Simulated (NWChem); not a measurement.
# Run report: BH₃O, geometry relaxation (part 1 of 4)

The run: geometry relaxation of BH₃O (BH2(OH)). Method and program: BeckeHandH/4-31G, RKS (NWChem 7.3.0).

The geometry comes from this level: GFN2-xTB.

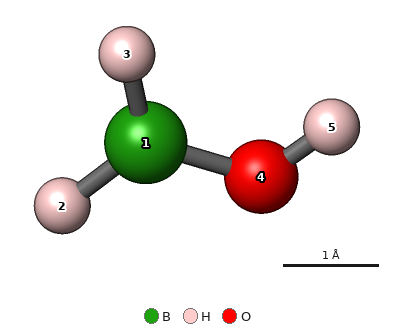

**Figure 1.** The input geometry (ball-and-stick view, seen at an oblique angle; atoms are numbered from 1 in the order of the input). Bond lengths as drawn: B–H 1.17 to 1.18 Å, B–O 1.33 Å and H–O 0.96 Å.

Input
```
echo
start bh3o
memory stack 880 mb heap 220 mb global 1100 mb
charge 0

geometry units angstroms
 load format xyz bh3o.xyz
end

basis spherical
 * library 4-31G
end

dft
 xc beckehandh
 grid fine
 direct
 mulliken
 print low
end

driver
 maxiter 30
 xyz bh3o
end

task dft optimize
```

File bh3o.xyz
```
5

B      0.270970     0.302480    -0.108500
H      1.403550     0.390040    -0.395610
H     -0.432910     1.251360    -0.080700
O     -0.159420    -0.918700     0.174490
H     -1.082200    -1.025180     0.410320
```

Run on 1 thread of Intel Xeon @ 2.60GHz (Ice Lake), 24 GiB of memory available, shared host.

Launch command:
```bash
nwchem bh3o.nw > bh3o.out
```

Log
```
============================== echo of input deck ==============================
echo
start bh3o
memory stack 880 mb heap 220 mb global 1100 mb
charge 0

geometry units angstroms
 load format xyz bh3o.xyz
end

basis spherical
 * library 4-31G
end

dft
 xc beckehandh
 grid fine
 direct
 mulliken
 print low
end

driver
 maxiter 30
 xyz bh3o
end

task dft optimize
================================================================================

             Northwest Computational Chemistry Package (NWChem) 7.3.0
             --------------------------------------------------------

           Job information
           ---------------

    nwchem branch   = 7.3.0
    use scalapack   = T
    input           = bh3o.nw
    prefix          = bh3o.
    data base       = ./bh3o.db
    status          = startup
    nproc           =        1

           Memory information
           ------------------

    heap     =     28835840 doubles =      220.0 Mbytes
    stack    =    115343357 doubles =      880.0 Mbytes
    global   =    144179200 doubles =     1100.0 Mbytes (distinct from heap & stack)
    total    =    288358397 doubles =     2200.0 Mbytes
    verify   = yes
    hardfail = no

           Directory information
           ---------------------

  0 permanent = .
  0 scratch   = .

                                NWChem Input Module
                                -------------------

 Scaling coordinates for geometry "geometry" by  1.889725989
 (inverse scale =  0.529177249)

 CS  symmetry detected

          ------
          auto-z
          ------
  no constraints, skipping    0.0000000000000000
  no constraints, skipping    0.0000000000000000

                             Geometry "geometry" -> ""
                             -------------------------

 Output coordinates in angstroms (scale by  1.889725989 to convert to a.u.)

  No.       Tag          Charge          X              Y              Z
 ---- ---------------- ---------- -------------- -------------- --------------
    1 B                    5.0000     0.00482082     0.70338027     0.00000000
    2 H                    1.0000     1.02559368     1.27857944     0.00000000
    3 H                    1.0000    -1.02711777     1.27930936     0.00000000
    4 O                    8.0000     0.08829606    -0.61935601     0.00000000
    5 H                    1.0000    -0.72894843    -1.11994207     0.00000000

      Atomic Mass
      -----------

      B                 11.009310
      H                  1.007825
      O                 15.994910

 Effective nuclear repulsion energy (a.u.)      30.8085247229

            Nuclear Dipole moment (a.u.)
            ----------------------------
        X                 Y               Z
 ---------------- ---------------- ----------------
     0.0000000000    -0.0000000000     0.0000000000

      Symmetry information
      --------------------

 Group name             Cs
 Group number              2
 Group order               2
 No. of unique centers     5

      Symmetry unique atoms

     1    2    3    4    5

                                Z-matrix (autoz)
                                --------

 Units are Angstrom for bonds and degrees for angles

      Type          Name      I     J     K     L     M      Value
      ----------- --------  ----- ----- ----- ----- ----- ----------
    1 Stretch                  1     2                       1.17168
    2 Stretch                  1     3                       1.18177
    3 Stretch                  1     4                       1.32537
    4 Stretch                  4     5                       0.95837
    5 Bend                     1     4     5               117.87765
    6 Bend                     2     1     3               121.43295
    7 Bend                     2     1     4               115.78996
    8 Bend                     3     1     4               122.77710
    9 Torsion                  2     1     4     5         180.00000
   10 Torsion                  3     1     4     5          -0.00000

            XYZ format geometry
            -------------------
     5
 geometry
 B                     0.00482082     0.70338027     0.00000000
 H                     1.02559368     1.27857944     0.00000000
 H                    -1.02711777     1.27930936     0.00000000
 O                     0.08829606    -0.61935601     0.00000000
 H                    -0.72894843    -1.11994207     0.00000000

 ==============================================================================
                                internuclear distances
 ------------------------------------------------------------------------------
       center one      |      center two      | atomic units |  angstroms
 ------------------------------------------------------------------------------
    2 H                |   1 B                |     2.21415  |     1.17168
    3 H                |   1 B                |     2.23323  |     1.18177
    4 O                |   1 B                |     2.50458  |     1.32537
    5 H                |   4 O                |     1.81106  |     0.95837
 ------------------------------------------------------------------------------
                         number of included internuclear distances:          4
 ==============================================================================

 ==============================================================================
                                 internuclear angles
 ------------------------------------------------------------------------------
        center 1       |       center 2       |       center 3       |  degrees
 ------------------------------------------------------------------------------
    2 H                |   1 B                |   3 H                |   121.43
    2 H                |   1 B                |   4 O                |   115.79
    3 H                |   1 B                |   4 O                |   122.78
    1 B                |   4 O                |   5 H                |   117.88
 ------------------------------------------------------------------------------
                            number of included internuclear angles:          4
 ==============================================================================

 Summary of "ao basis" -> "" (spherical)
 ------------------------------------------------------------------------------
       Tag                 Description            Shells   Functions and Types
 ---------------- ------------------------------  ------  ---------------------
 *                           4-31G                    on all atoms

                           NWChem Geometry Optimization
                           ----------------------------

  no constraints, skipping    0.0000000000000000
 maximum gradient threshold         (gmax) =   0.000450
 rms gradient threshold             (grms) =   0.000300
 maximum cartesian step threshold   (xmax) =   0.001800
 rms cartesian step threshold       (xrms) =   0.001200
 fixed trust radius                (trust) =   0.300000
 maximum step size to saddle      (sadstp) =   0.100000
 energy precision                  (eprec) =   5.0D-06
 maximum number of steps          (nptopt) =   30
 initial hessian option           (inhess) =    0
 line search option               (linopt) =    1
 hessian update option            (modupd) =    1
 saddle point option              (modsad) =    0
 initial eigen-mode to follow     (moddir) =    0
 initial variable to follow       (vardir) =    0
 follow first negative mode     (firstneg) =    T
 apply conjugacy                    (opcg) =    F
 source of zmatrix                         =   autoz

          -------------------
          Energy Minimization
          -------------------

 Names of Z-matrix variables
    1              2              3              4              5
    6              7              8              9             10

 Variables with the same non-blank name are constrained to be equal

 Using diagonal initial Hessian
 Scaling for Hessian diagonals: bonds = 1.00  angles = 0.25  torsions = 0.10

          --------
          Step   0
          --------

                         Geometry "geometry" -> "geometry"
                         ---------------------------------

 Output coordinates in angstroms (scale by  1.889725989 to convert to a.u.)

  No.       Tag          Charge          X              Y              Z
 ---- ---------------- ---------- -------------- -------------- --------------
    1 B                    5.0000     0.00482082     0.70338027     0.00000000
    2 H                    1.0000     1.02559368     1.27857944     0.00000000
    3 H                    1.0000    -1.02711777     1.27930936     0.00000000
    4 O                    8.0000     0.08829606    -0.61935601     0.00000000
    5 H                    1.0000    -0.72894843    -1.11994207     0.00000000

      Atomic Mass
      -----------

      B                 11.009310
      H                  1.007825
      O                 15.994910

 Effective nuclear repulsion energy (a.u.)      30.8085247229

            Nuclear Dipole moment (a.u.)
            ----------------------------
        X                 Y               Z
 ---------------- ---------------- ----------------
     0.0000000000    -0.0000000000     0.0000000000

      Symmetry information
      --------------------

 Group name             Cs
 Group number              2
 Group order               2
 No. of unique centers     5

      Symmetry unique atoms

     1    2    3    4    5

                                 NWChem DFT Module
                                 -----------------

                      Basis "ao basis" -> "ao basis" (spherical)
                      -----
  [basis functions not shown]

 Summary of "ao basis" -> "ao basis" (spherical)
 ------------------------------------------------------------------------------
       Tag                 Description            Shells   Functions and Types
 ---------------- ------------------------------  ------  ---------------------
 B                           4-31G                   5        9   3s2p
 H                           4-31G                   2        2   2s
 O                           4-31G                   5        9   3s2p

  Caching 1-el integrals
   Time after variat. SCF:      0.1

     ---------------------------------------------
      Total Density - Mulliken Population Analysis
     ---------------------------------------------

    Atom       Charge   Shell Charges
 -----------   ------   -------------------------------------------------------
    1 B    5     4.44   2.00  0.48  0.98  0.59  0.39
    2 H    1     1.09   0.53  0.56
    3 H    1     1.09   0.52  0.56
    4 O    8     8.91   2.00  0.86  3.02  0.97  2.06
    5 H    1     0.48   0.37  0.10
   Time prior to 1st pass:      0.1

           Memory utilization after 1st SCF pass:
           Heap Space remaining (MW):        0.00                  54
          Stack Space remaining (MW):      115.34           115343052

   convergence    iter        energy       DeltaE   RMS-Dens  Diis-err    time
 ---------------- ----- ----------------- --------- --------- ---------  ------
 d= 0,ls=0.0,diis     1   -100.9913417499 -1.32D+02  2.48D-02  3.56D-01     0.2
 d= 0,ls=0.0,diis     2   -101.0034876253 -1.21D-02  1.25D-02  3.35D-01     0.3
 d= 0,ls=0.0,diis     3   -101.0337957901 -3.03D-02  1.82D-03  7.11D-03     0.3
 d= 0,ls=0.0,diis     4   -101.0345176322 -7.22D-04  3.69D-04  6.70D-05     0.4
 d= 0,ls=0.0,diis     5   -101.0345298799 -1.22D-05  1.03D-04  4.01D-06     0.4
 d= 0,ls=0.0,diis     6   -101.0345306499 -7.70D-07  1.73D-05  7.57D-08     0.5
 d= 0,ls=0.0,diis     7   -101.0345306661 -1.62D-08  2.67D-06  1.84D-09     0.5

         Total DFT energy =     -101.034530666137
      One electron energy =     -198.881409668626
           Coulomb energy =       80.101795792925
    Exchange-Corr. energy =      -13.063441513353
 Nuclear repulsion energy =       30.808524722917

 Numeric. integr. density =       16.000000299788

     Total iterative time =      0.4s

                  Occupations of the irreducible representations
                  ----------------------------------------------

                     irrep           alpha         beta
                     --------     --------     --------
                     a'                7.0          7.0
                     a"                1.0          1.0

     ---------------------------------------------
      Total Density - Mulliken Population Analysis
     ---------------------------------------------

    Atom       Charge   Shell Charges
 -----------   ------   -------------------------------------------------------
    1 B    5     4.60   2.00  0.45  1.26  0.46  0.44
    2 H    1     1.07   0.53  0.53
    3 H    1     1.08   0.53  0.55
    4 O    8     8.66   1.99  0.82  2.83  1.04  1.96
    5 H    1     0.59   0.49  0.10

     -------------------------------------------
      Total Density - Lowdin Population Analysis
     -------------------------------------------

    Atom       Charge   Shell Charges
 -----------   ------   -------------------------------------------------------
    1 B    5     4.91   1.98  0.41  1.17  0.45  0.89
    2 H    1     1.02   0.52  0.51
    3 H    1     1.04   0.52  0.53
    4 O    8     8.33   1.99  0.81  2.71  0.73  2.10
    5 H    1     0.69   0.47  0.22

                         DFT ENERGY GRADIENTS

    atom               coordinates                        gradient
                 x          y          z           x          y          z
   1 B       0.009110   1.329196   0.000000   -0.005450  -0.025421   0.000000
   2 H       1.938091   2.416165   0.000000   -0.008143  -0.006793   0.000000
   3 H      -1.940971   2.417544   0.000000    0.008325  -0.002310   0.000000
   4 O       0.166855  -1.170413   0.000000    0.000552   0.025287   0.000000
   5 H      -1.377513  -2.116384   0.000000    0.004716   0.009237   0.000000

  no constraints, skipping    0.0000000000000000

@ ---- ---------------- -------- -------- -------- -------- -------- --------
@    0    -101.03453067  0.0D+00  0.03412  0.01208  0.00000  0.00000      0.7

                                Z-matrix (autoz)
                                --------

 Units are Angstrom for bonds and degrees for angles

      Type          Name      I     J     K     L     M      Value     Gradient
      ----------- --------  ----- ----- ----- ----- ----- ---------- ----------
    1 Stretch                  1     2                       1.17168   -0.01043
    2 Stretch                  1     3                       1.18177   -0.00840
    3 Stretch                  1     4                       1.32537   -0.03412
    4 Stretch                  4     5                       0.95837   -0.00885
    5 Bend                     1     4     5               117.87765   -0.00519
    6 Bend                     2     1     3               121.43295   -0.00005
    7 Bend                     2     1     4               115.78996   -0.00230
    8 Bend                     3     1     4               122.77710    0.00236
    9 Torsion                  2     1     4     5         180.00000    0.00000
   10 Torsion                  3     1     4     5          -0.00000    0.00000

  no constraints, skipping    0.0000000000000000
  no constraints, skipping    0.0000000000000000
  no constraints, skipping    0.0000000000000000
  no constraints, skipping    0.0000000000000000

                                 NWChem DFT Module
                                 -----------------

  Caching 1-el integrals
   Time after variat. SCF:      0.7

     ---------------------------------------------
      Total Density - Mulliken Population Analysis
     ---------------------------------------------

    Atom       Charge   Shell Charges
 -----------   ------   -------------------------------------------------------
    1 B    5     4.60   2.00  0.45  1.25  0.46  0.44
    2 H    1     1.07   0.53  0.54
    3 H    1     1.08   0.53  0.55
    4 O    8     8.67   1.99  0.83  2.83  1.05  1.97
    5 H    1     0.59   0.49  0.10
   Time prior to 1st pass:      0.7
```

Time and hardware: the NWChem run behind this (5 atoms in its input) needed 3.6 s of wall time on one thread of Intel Xeon at 2.6 GHz (Ice Lake). The machine was shared with other jobs.
